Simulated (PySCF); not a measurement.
Run report: Si$_{3}$PH$_{7}$O, geometry relaxation

Si$_{3}$PH$_{7}$O, multiplicity 3, SMILES [SiH3]O[Si]P[SiH3], computed with PBE0-D3(BJ)/def2-SVP geometry optimisation, gas phase (PySCF 2.14.0).

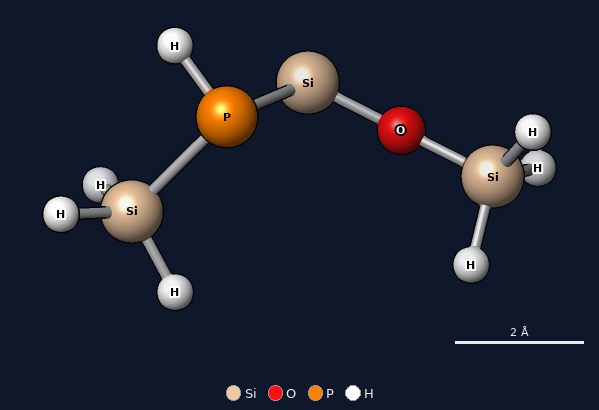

Figure 1. The starting structure (ball-and-stick view, seen at a tilt).

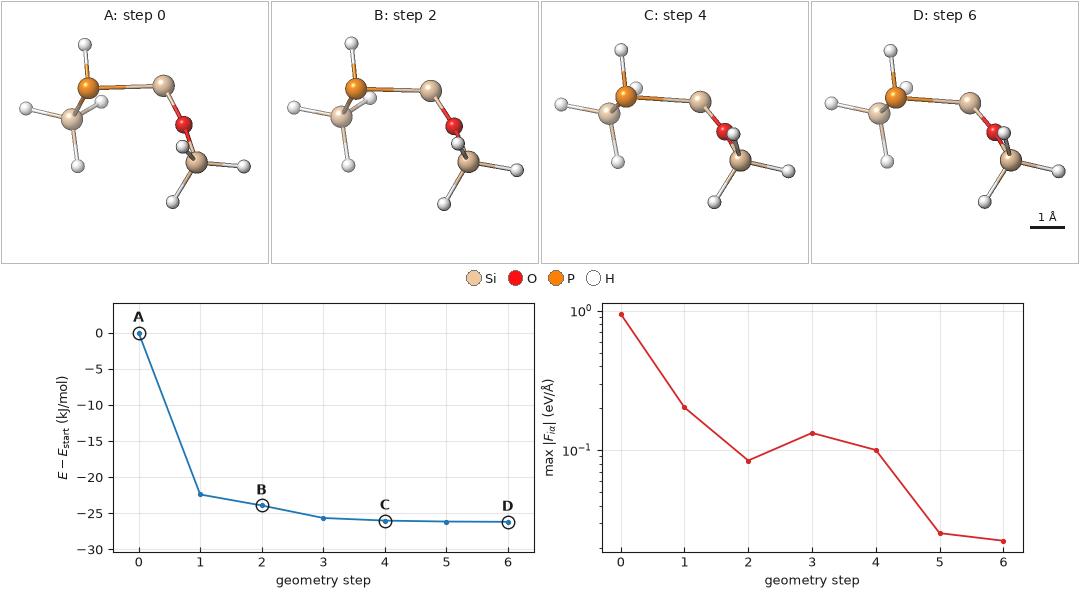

Figure 2. Frames of the relaxation (ball-and-stick view, seen at a tilt) above the curves, on which the letters mark them (steps are counted from 0).

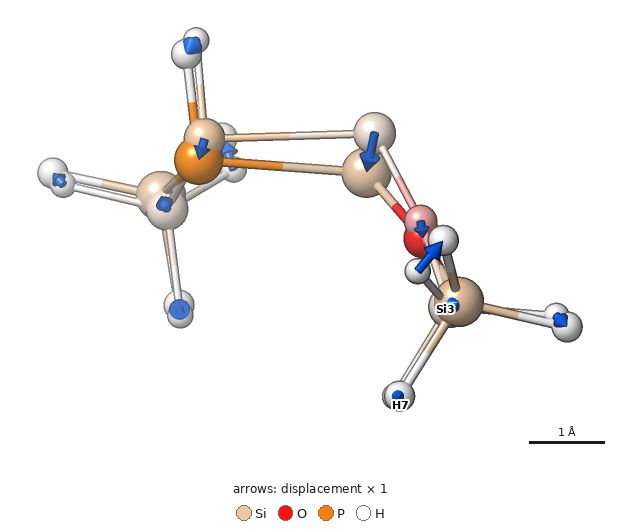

Figure 3. Start (faint) and end (solid) with the displacements as blue arrows, at true length (ball-and-stick view, seen at a tilt). The two geometries are laid on each other by the best rigid fit. The energy falls by 26.2 kJ/mol in 6 geometry steps. Largest force component: 0.95 eV/Å at the start, 0.022 eV/Å at the end. The largest move after the best rigid fit is that of H7, 0.69 Å. Largest moves by element: H 0.69 Å, Si 0.60 Å, P 0.30 Å, O 0.24 Å. Distances before and after: Si3–H8 1.440 → 1.490 Å, P4–H9 1.389 → 1.431 Å, Si5–H10 1.462 → 1.496 Å, Si3–H6 1.460 → 1.493 Å. Among the angles that change: Si1–P4–Si5 105.3° → 97.4°, Si1–P4–H9 93.4° → 100.5°, O2–Si3–H8 103.3° → 109.0°. (Atoms are counted from 1 in the order of the input.)

The input that produced these results follows, with the program's output.

Input
```
{"job": {"xc": "PBE0", "basis": "def2-SVP", "d3": "d3bj", "grid": 2, "kind": "geom", "shake": 0.01}, "charge": 0, "multiplicity": 3}
Si    -0.170958    -0.278257     1.509898
O     -1.541127    -0.686646     0.687025
Si    -2.904972    -0.839015    -0.200381
P      0.945692     1.420334     0.483418
Si     2.670552     0.452362    -0.552733
H     -3.731242     0.342352     0.032260
H     -2.451036    -0.932512    -1.588926
H     -3.486408    -2.060178     0.293766
H      1.637337     1.772227     1.635759
H      3.667320     1.483781    -0.837610
H      3.252006    -0.578137     0.321193
H      2.151327    -0.123896    -1.766670
```

The first line tells a small driver script what to run in PySCF; the rest is the geometry in Å.

Launch command:
```bash
OMP_NUM_THREADS=1 python <driver script> task.json out
```

The program's output
```
step   0  E = -1288.22787058  max force = 0.018444
step   1  E = -1288.23639649  max force = 0.003934
step   2  E = -1288.23697624  max force = 0.001638
step   3  E = -1288.23763530  max force = 0.002583
step   4  E = -1288.23777382  max force = 0.001948
step   5  E = -1288.23782383  max force = 0.000495
step   6  E = -1288.23783853  max force = 0.000436
optimisation converged
```

Trajectory as extended XYZ (Å, eV, eV/Å), 7 frames, from step=0 to step=6
```
12
Properties=species:S:1:pos:R:3:forces:R:3 step=0 energy=-35054.46587
Si   -0.1710   -0.2783    1.5099    0.0998   0.0430  -0.3446
O    -1.5411   -0.6866    0.6870    0.7775   0.1373   0.6125
Si   -2.9050   -0.8390   -0.2004    0.7045   0.2842   0.1382
P     0.9457    1.4203    0.4834   -0.9484   0.1136  -0.2711
Si    2.6705    0.4524   -0.5527   -0.0023  -0.0981   0.8304
H    -3.7312    0.3423    0.0323   -0.5811   0.4029  -0.0605
H    -2.4510   -0.9325   -1.5889   -0.1738  -0.0706  -0.6649
H    -3.4864   -2.0602    0.2938   -0.8159  -0.8394   0.0611
H     1.6373    1.7722    1.6358    0.4951   0.3589   0.6723
H     3.6673    1.4838   -0.8376    0.4485   0.4454  -0.2001
H     3.2520   -0.5781    0.3212    0.2935  -0.3464   0.1215
H     2.1513   -0.1239   -1.7667   -0.2974  -0.4307  -0.8949
12
Properties=species:S:1:pos:R:3:forces:R:3 step=1 energy=-35054.69787
Si   -0.1070   -0.2586    1.4162    0.0575  -0.0539  -0.0713
O    -1.5152   -0.6976    0.6714   -0.1508   0.0142  -0.0378
Si   -2.9172   -0.8673   -0.1968    0.2023   0.1119   0.0308
P     0.9687    1.5187    0.5056   -0.0080   0.0456   0.1472
Si    2.7005    0.4457   -0.4868    0.0785   0.0344   0.1165
H    -3.8272    0.2862    0.0602   -0.0168   0.0215   0.0103
H    -2.5869   -0.9211   -1.6513   -0.0117   0.0011  -0.0141
H    -3.5887   -2.1281    0.2061   -0.0524  -0.1019   0.0419
H     1.6861    1.9002    1.6884   -0.1018  -0.0180  -0.1026
H     3.7431    1.4646   -0.8198    0.0527   0.0170  -0.0400
H     3.3080   -0.6184    0.3631    0.0162  -0.0073   0.0274
H     2.1744   -0.1519   -1.7394   -0.0657  -0.0647  -0.1085
12
Properties=species:S:1:pos:R:3:forces:R:3 step=2 energy=-35054.71365
Si   -0.0856   -0.3220    1.3361    0.0490  -0.0294  -0.0842
O    -1.5262   -0.7280    0.6359   -0.0670   0.0078   0.0005
Si   -2.9596   -0.8570   -0.1804    0.0496   0.0221   0.0262
P     0.9541    1.4827    0.4420   -0.0024  -0.0216   0.0471
Si    2.7615    0.4545   -0.4699    0.0149   0.0026   0.0047
H    -3.8516    0.2908    0.1606   -0.0024  -0.0001   0.0001
H    -2.6946   -0.8570   -1.6497   -0.0071  -0.0006   0.0008
H    -3.6239   -2.1340    0.2069   -0.0053  -0.0062   0.0005
H     1.6122    1.9092    1.6363   -0.0269   0.0378  -0.0023
H     3.7804    1.4985   -0.8126    0.0011  -0.0140  -0.0087
H     3.3837   -0.5591    0.4321    0.0046   0.0121   0.0103
H     2.2881   -0.2062   -1.7206   -0.0081  -0.0105   0.0050
12
Properties=species:S:1:pos:R:3:forces:R:3 step=3 energy=-35054.73158
Si   -0.0334   -0.4644    1.1232    0.0141   0.0096  -0.0587
O    -1.5447   -0.7967    0.5420    0.0822  -0.0080   0.0383
Si   -3.0475   -0.8355   -0.1382   -0.1328  -0.0544   0.0041
P     0.9349    1.4009    0.2875    0.0409  -0.0804  -0.0553
Si    2.8841    0.4720   -0.4280   -0.0632  -0.0407  -0.0732
H    -3.8818    0.2836    0.3951    0.0087  -0.0106  -0.0086
H    -2.9352   -0.7023   -1.6212    0.0038  -0.0021   0.0049
H    -3.6970   -2.1399    0.1981    0.0290   0.0657  -0.0247
H     1.4481    1.9336    1.5050    0.0355   0.0829   0.0743
H     3.8546    1.5585   -0.7834   -0.0420  -0.0182   0.0264
H     3.5105   -0.4220    0.5914   -0.0012   0.0110  -0.0057
H     2.5459   -0.3155   -1.6548    0.0250   0.0453   0.0783
12
Properties=species:S:1:pos:R:3:forces:R:3 step=4 energy=-35054.73535
Si   -0.0117   -0.5127    1.0320   -0.0050   0.0188  -0.0247
O    -1.5469   -0.8209    0.5018    0.0698  -0.0229   0.0221
Si   -3.0758   -0.8288   -0.1208   -0.1002  -0.0322  -0.0018
P     0.9348    1.3739    0.2269    0.0311  -0.0494  -0.0361
Si    2.9204    0.4739   -0.4108   -0.0491  -0.0326  -0.0403
H    -3.8824    0.2733    0.4848    0.0076  -0.0053  -0.0052
H    -3.0210   -0.6417   -1.6012    0.0055  -0.0007   0.0039
H    -3.7196   -2.1402    0.1912    0.0206   0.0417  -0.0134
H     1.3936    1.9495    1.4497    0.0263   0.0502   0.0388
H     3.8742    1.5745   -0.7609   -0.0248  -0.0027   0.0210
H     3.5365   -0.3791    0.6492    0.0010   0.0030  -0.0091
H     2.6363   -0.3494   -1.6250    0.0172   0.0321   0.0448
12
Properties=species:S:1:pos:R:3:forces:R:3 step=5 energy=-35054.73671
Si   -0.0035   -0.5273    0.9958   -0.0110   0.0190  -0.0034
O    -1.5462   -0.8317    0.4856    0.0241  -0.0254   0.0051
Si   -3.0862   -0.8291   -0.1139   -0.0239   0.0069  -0.0029
P     0.9371    1.3660    0.2033    0.0054  -0.0155   0.0003
Si    2.9302    0.4724   -0.4039   -0.0166  -0.0067   0.0001
H    -3.8798    0.2675    0.5172    0.0021  -0.0006  -0.0005
H    -3.0516   -0.6230   -1.5922    0.0021  -0.0001   0.0010
H    -3.7275   -2.1408    0.1896    0.0042   0.0030  -0.0002
H     1.3789    1.9625    1.4261    0.0071   0.0117  -0.0036
H     3.8763    1.5820   -0.7404   -0.0005   0.0063   0.0094
H     3.5400   -0.3712    0.6668    0.0017  -0.0040  -0.0054
H     2.6708   -0.3549   -1.6171    0.0054   0.0055   0.0002
12
Properties=species:S:1:pos:R:3:forces:R:3 step=6 energy=-35054.73711
Si   -0.0035   -0.5266    0.9910   -0.0059   0.0148   0.0041
O    -1.5459   -0.8354    0.4834   -0.0004  -0.0224  -0.0035
Si   -3.0884   -0.8313   -0.1123    0.0103   0.0181  -0.0003
P     0.9377    1.3657    0.1981   -0.0065  -0.0043   0.0109
Si    2.9307    0.4719   -0.4029    0.0023   0.0060   0.0112
H    -3.8785    0.2667    0.5202   -0.0009   0.0011   0.0008
H    -3.0560   -0.6260   -1.5906   -0.0003   0.0003  -0.0003
H    -3.7294   -2.1418    0.1931   -0.0028  -0.0091   0.0035
H     1.3786    1.9686    1.4191   -0.0014  -0.0008  -0.0148
H     3.8764    1.5858   -0.7250    0.0063   0.0047   0.0038
H     3.5365   -0.3778    0.6651   -0.0004  -0.0056  -0.0023
H     2.6801   -0.3474   -1.6222   -0.0002  -0.0029  -0.0130
```

Key numbers

```json
{"quantity": "outcome", "value": "converged"}
{"quantity": "total energy", "value": "−1288.237839 hartree"}
{"quantity": "⟨S²⟩", "value": "2.006"}
{"quantity": "dipole moment", "value": "0.52 D"}
{"quantity": "point group", "value": "C1"}
{"quantity": "hardware", "value": "1 CPU thread, shared host"}
{"quantity": "wall time", "value": "1.8 min"}
{"quantity": "peak memory", "value": "0.61 GiB"}
```

Hardware: one thread of Arm Neoverse V1. The machine was shared with other jobs.
